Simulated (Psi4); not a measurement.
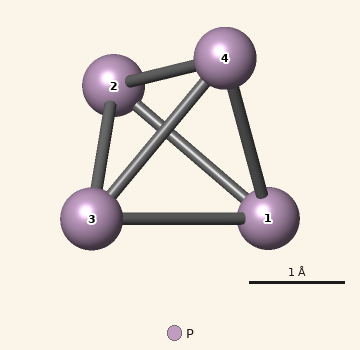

*The input geometry (ball-and-stick view, seen at a tilt; atoms are numbered from 1 in the order of the input).*

Bond lengths as drawn: P–P 2.20 Å.

**Run report: P₄, single-point calculation**

- system: P₄
- method: MP2/cc-pVTZ, RHF (Psi4 1.11)

The geometry was optimised with hf/aug-cc-pVDZ.

Input file (input.in)
```
memory 1600 mb

molecule {
  0 1
  P     -1.28054078    -0.31085995     2.18980518
  P      2.48312658     0.29089310     0.50600630
  P     -0.31565985    -2.09432110    -1.44942183
  P     -0.87991129     2.02807864    -1.23490201
  units bohr
  symmetry c1
}

set {
  basis       cc-pVTZ
  reference   rhf
  freeze_core true
}

energy("mp2")
print_variables()
```

Machine: 1 thread of Intel Xeon (Sapphire Rapids), 64 GiB of memory available, shared host.

Run as:
```bash
psi4 -n 1 input.in input.out
```

The program's output
```
Psi4 1.11 release

  Memory set to   1.490 GiB by Python driver.

    SCF Algorithm Type (re)set to DF.

   => Loading Basis Set <=

    Name: CC-PVTZ
    Role: ORBITAL
    Keyword: BASIS

         ---------------------------------------------------------
                                   SCF
                              RHF Reference
                        1 Threads,   1525 MiB Core
         ---------------------------------------------------------

  ==> Geometry <==

    Molecular point group: c1
    Full point group: C1

    Geometry (in Bohr), charge = 0, multiplicity = 1:

       Center              X                  Y                   Z               Mass
    ------------   -----------------  -----------------  -----------------  -----------------
         P           -1.282294445000    -0.289307622500     2.186933270000    30.973761998420
         P            2.481372915000     0.312445427500     0.503134390000    30.973761998420
         P           -0.317413515000    -2.072768772500    -1.452293740000    30.973761998420
         P           -0.881664955000     2.049630967500    -1.237773920000    30.973761998420

  Running in c1 symmetry.

  Rotational constants: A =      0.11200  B =      0.11199  C =      0.11194 [cm^-1]
  Rotational constants: A =   3357.78550  B =   3357.32344  C =   3355.84614 [MHz]
  Nuclear repulsion =  324.039522612340818

  Charge       = 0
  Multiplicity = 1
  Electrons    = 60
  Nalpha       = 30
  Nbeta        = 30

  ==> Algorithm <==

  SCF Algorithm Type is DF.
  DIIS enabled.
  MOM disabled.
  Fractional occupation disabled.
  Guess Type is SAD.
  Energy threshold   = 1.00e-08
  Density threshold  = 1.00e-08
  Integral threshold = 1.00e-12

  ==> Primary Basis <==

  Basis Set: CC-PVTZ
    Blend: CC-PVTZ
    Number of shells: 48
    Number of basis functions: 136
    Number of Cartesian functions: 156
    Spherical Harmonics?: true
    Max angular momentum: 3

   => Loading Basis Set <=

    Name: (CC-PVTZ AUX)
    Role: JKFIT
    Keyword: DF_BASIS_SCF

  ==> Integral Setup <==

  DFHelper Memory: AOs need 0.072 GiB; user supplied 1.118 GiB.
  SCF_SUBTYPE=INCORE selected. In-core MEM_DF algorithm will be used.
  Using in-core AOs.

  ==> MemDFJK: Density-Fitted J/K Matrices <==

    J tasked:                   Yes
    K tasked:                   Yes
    wK tasked:                   No
    Memory [MiB]:              1144
    Algorithm:                 Core
    Schwarz Cutoff:           1E-12
    Mask sparsity (%):       0.0000
    Fitting Condition:        1E-10

   => Auxiliary Basis Set <=

  Basis Set: (CC-PVTZ AUX)
    Blend: CC-PVTZ-JKFIT
    Number of shells: 148
    Number of basis functions: 484
    Number of Cartesian functions: 580
    Spherical Harmonics?: true
    Max angular momentum: 4

  Minimum eigenvalue in the overlap matrix is 2.2545051330E-03.
  Reciprocal condition number of the overlap matrix is 3.7371392164E-04.
    Using symmetric orthogonalization.

  ==> Pre-Iterations <==

  SCF Guess: Superposition of Atomic Densities via on-the-fly atomic UHF (no occupation information).

   -------------------------
    Irrep   Nso     Nmo
   -------------------------
     A        136     136
   -------------------------
    Total     136     136
   -------------------------

  ==> Iterations <==

                           Total Energy        Delta E     RMS |[F,P]|

   @DF-RHF iter SAD: -1362.98255330276129   -1.36298e+03   0.00000e+00
   @DF-RHF iter   1: -1363.02918292288132   -4.66296e-02   1.36445e-03 ADIIS/DIIS
   @DF-RHF iter   2: -1363.04410189503938   -1.49190e-02   2.90419e-04 ADIIS/DIIS
   @DF-RHF iter   3: -1363.04561462343554   -1.51273e-03   1.03399e-04 ADIIS/DIIS
   @DF-RHF iter   4: -1363.04609207346016   -4.77450e-04   3.54202e-05 DIIS
   @DF-RHF iter   5: -1363.04614797457884   -5.59011e-05   1.35884e-05 DIIS
   @DF-RHF iter   6: -1363.04615266136420   -4.68679e-06   2.21509e-06 DIIS
   @DF-RHF iter   7: -1363.04615277677681   -1.15413e-07   3.08553e-07 DIIS
   @DF-RHF iter   8: -1363.04615277873995   -1.96314e-09   1.80223e-07 DIIS
   @DF-RHF iter   9: -1363.04615277919788   -4.57931e-10   2.00595e-08 DIIS
   @DF-RHF iter  10: -1363.04615277920971   -1.18234e-11   2.46187e-09 DIIS
  Energy and wave function converged.

  ==> Post-Iterations <==

    Orbital Energies [Eh]
    ---------------------

    Doubly Occupied:

       1A    -79.979248     2A    -79.979245     3A    -79.979225
       4A    -79.979211     5A     -7.518875     6A     -7.518551
       7A     -7.518543     8A     -7.518531     9A     -5.410906
      10A     -5.410328    11A     -5.410322    12A     -5.410314
      13A     -5.409922    14A     -5.409921    15A     -5.409795
      16A     -5.409792    17A     -5.409791    18A     -5.409670
      19A     -5.409664    20A     -5.409660    21A     -1.049540
      22A     -0.715301    23A     -0.715226    24A     -0.715101
      25A     -0.460853    26A     -0.390257    27A     -0.390214
      28A     -0.390152    29A     -0.354982    30A     -0.354828

    Virtual:

      31A      0.094384    32A      0.094414    33A      0.094478
      34A      0.099404    35A      0.099418    36A      0.099512
      37A      0.243158    38A      0.306777    39A      0.306786
      40A      0.306839    41A      0.323456    42A      0.323471
      43A      0.323510    44A      0.336954    45A      0.344881
      46A      0.344970    47A      0.430786    48A      0.430815
      49A      0.430884    50A      0.470963    51A      0.470976
      52A      0.470992    53A      0.551791    54A      0.551859
      55A      0.625079    56A      0.625193    57A      0.625260
      58A      0.647561    59A      0.647575    60A      0.647715
      61A      0.736099    62A      0.736166    63A      0.736200
      64A      0.756794    65A      0.756892    66A      0.894987
      67A      0.958599    68A      0.958662    69A      0.958810
      70A      1.004388    71A      1.004413    72A      1.004434
      73A      1.231375    74A      1.306073    75A      1.306105
      76A      1.306201    77A      1.388469    78A      1.388546
      79A      1.478234    80A      1.500087    81A      1.500107
      82A      1.500275    83A      1.540659    84A      1.540745
      85A      1.540852    86A      1.583778    87A      1.583903
      88A      1.583946    89A      1.608226    90A      1.608249
      91A      1.608303    92A      1.610181    93A      1.610300
      94A      1.652714    95A      1.652742    96A      1.652846
      97A      1.674964    98A      1.674978    99A      1.674993
     100A      1.793512   101A      1.793673   102A      1.793873
     103A      1.898427   104A      1.943465   105A      1.957447
     106A      1.957466   107A      2.018346   108A      2.018399
     109A      2.018496   110A      2.067425   111A      2.067519
     112A      2.067636   113A      2.075343   114A      2.075436
     115A      2.075594   116A      2.124859   117A      2.125024
     118A      2.256313   119A      2.256484   120A      2.256634
     121A      2.551530   122A      2.569120   123A      2.569290
     124A      2.569386   125A      2.628470   126A      2.628485
     127A      3.163718   128A      3.164061   129A      3.164143
     130A      3.237723   131A      3.237873   132A      3.238171
     133A      3.637904   134A      4.356682   135A      4.356903
     136A      4.357988

    Final Occupation by Irrep:
              A
    DOCC [    30 ]
    NA   [    30 ]
    NB   [    30 ]

  @DF-RHF Final Energy: -1363.04615277920971

   => Energetics <=

    Nuclear Repulsion Energy =            324.0395226123408179
    One-Electron Energy =               -2533.2754147526266024
    Two-Electron Energy =                 846.1897393610759082
    Total Energy =                      -1363.0461527792097058

Computation Completed

Properties will be evaluated at   0.000000,   0.000000,   0.000000 [a0]

Properties computed using the SCF density matrix

 Multipole Moments:

 ------------------------------------------------------------------------------------
     Multipole            Electronic (a.u.)      Nuclear  (a.u.)        Total (a.u.)
 ------------------------------------------------------------------------------------

 L = 1.  Multiply by 2.5417464519 to convert [e a0] to [Debye]
 Dipole X            :          0.0000875            0.0000000            0.0000875
 Dipole Y            :         -0.0001343            0.0000000           -0.0001343
 Dipole Z            :         -0.0000926            0.0000000           -0.0000926
 Magnitude           :                                                    0.0001851

 ------------------------------------------------------------------------------------

	total time  =          3 seconds =       0.05 minutes

  //>>>>>>>>>>>>>>>>>>>>>>>>>>>>>>>>>>>//
  //               DFMP2               //
  //<<<<<<<<<<<<<<<<<<<<<<<<<<<<<<<<<<<//

   => Loading Basis Set <=

    Name: (CC-PVTZ AUX)
    Role: RIFIT
    Keyword: DF_BASIS_MP2

	 --------------------------------------------------------
	                          DF-MP2
	      2nd-Order Density-Fitted Moller-Plesset Theory
	              RMP2 Wavefunction,   1 Threads

	 --------------------------------------------------------

   => Auxiliary Basis Set <=

  Basis Set: (CC-PVTZ AUX)
    Blend: CC-PVTZ-RI
    Number of shells: 128
    Number of basis functions: 488
    Number of Cartesian functions: 624
    Spherical Harmonics?: true
    Max angular momentum: 4

	 --------------------------------------------------------
	                 NBF =   136, NAUX =   488
	 --------------------------------------------------------
	   CLASS    FOCC     OCC    AOCC    AVIR     VIR    FVIR
	   PAIRS      20      30      10     106     106       0
	 --------------------------------------------------------

	-----------------------------------------------------------
	 ==================> DF-MP2 Energies <====================
	-----------------------------------------------------------
	 Reference Energy          =   -1363.0461527792097058 [Eh]
	 Singles Energy            =      -0.0000000000000000 [Eh]
	 Same-Spin Energy          =      -0.1583245594606129 [Eh]
	 Opposite-Spin Energy      =      -0.4296344319504376 [Eh]
	 Correlation Energy        =      -0.5879589914110506 [Eh]
	 Total Energy              =   -1363.6341117706208479 [Eh]
	-----------------------------------------------------------
	 ================> DF-SCS-MP2 Energies <==================
	-----------------------------------------------------------
	 SCS Same-Spin Scale       =       0.3333333333333333 [-]
	 SCS Opposite-Spin Scale   =       1.2000000000000000 [-]
	 SCS Same-Spin Energy      =      -0.0527748531535376 [Eh]
	 SCS Opposite-Spin Energy  =      -0.5155613183405251 [Eh]
	 SCS Correlation Energy    =      -0.5683361714940628 [Eh]
	 SCS Total Energy          =   -1363.6144889507038442 [Eh]
	-----------------------------------------------------------

	total time  =          1 seconds =       0.02 minutes

  Variable Map:
  ----------------------------------------------------------------------------
  "CURRENT CORRELATION ENERGY"           =>      -0.587958991411
  "CURRENT ENERGY"                       =>   -1363.634111770621
  "CURRENT REFERENCE ENERGY"             =>   -1363.046152779210
  "CUSTOM SCS-MP2 CORRELATION ENERGY"    =>      -0.568336171494
  "CUSTOM SCS-MP2 TOTAL ENERGY"          =>   -1363.614488950704
  "DD SOLVATION ENERGY"                  =>       0.000000000000
  "HF KINETIC ENERGY"                    =>    1362.827276612160
  "HF POTENTIAL ENERGY"                  =>   -2725.873429391369
  "HF TOTAL ENERGY"                      =>   -1363.046152779210
  "HF VIRIAL RATIO"                      =>       2.000160604481
  "MP2 CORRELATION ENERGY"               =>      -0.587958991411
  "MP2 DOUBLES ENERGY"                   =>      -0.587958991411
  "MP2 OPPOSITE-SPIN CORRELATION ENERGY" =>      -0.429634431950
  "MP2 SAME-SPIN CORRELATION ENERGY"     =>      -0.158324559461
  "MP2 SINGLES ENERGY"                   =>      -0.000000000000
  "MP2 TOTAL ENERGY"                     =>   -1363.634111770621
  "NUCLEAR REPULSION ENERGY"             =>     324.039522612341
  "ONE-ELECTRON ENERGY"                  =>   -2533.275414752627
  "PCM POLARIZATION ENERGY"              =>       0.000000000000
  "PE ENERGY"                            =>       0.000000000000
  "SCF ITERATION ENERGY"                 =>   -1363.046152779210
  "SCF ITERATIONS"                       =>      10.000000000000
  "SCF TOTAL ENERGY"                     =>   -1363.046152779210
  "SCS-MP2 CORRELATION ENERGY"           =>      -0.568336171494
  "SCS-MP2 TOTAL ENERGY"                 =>   -1363.614488950704
  "TWO-ELECTRON ENERGY"                  =>     846.189739361076

  Array Variable Map:
  ----------------------------------------------------------------------------
  "CURRENT DIPOLE"                       =>       0.000087497942 ... -0.000092576236 1 by 3
  "SCF DIPOLE"                           =>       0.000087497942 ... -0.000092576236 1 by 3
  "SCF TOTAL ENERGIES"                   =>   -1362.982553302761 ... -1363.046152779210 1 by 11

    Psi4 run time: 0:00:03.54
```

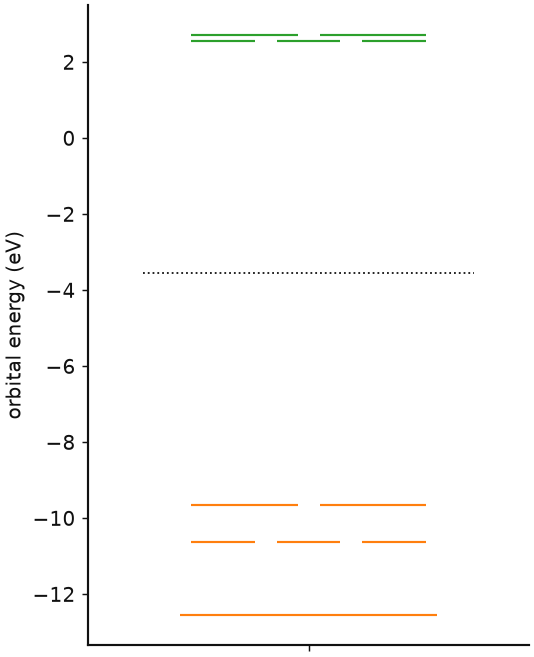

*Orbital energies near the frontier (SCF reference); the dotted line parts filled from empty levels, and levels within 0.02 eV of each other stand side by side.*

Highest filled −9.66 eV, lowest empty 2.57 eV, 12.23 eV apart.

Results in brief

```csv
quantity,value
outcome,converged
total energy,−1363.634112 hartree
SCF energy,−1363.046153 hartree
MP2 energy,−1363.634112 hartree
correlation energy,−0.587959 hartree
basis functions,136
HOMO of the SCF reference,−9.66 eV
LUMO of the SCF reference,2.57 eV
wall time,4.5 s
peak memory,0.34 GiB
```
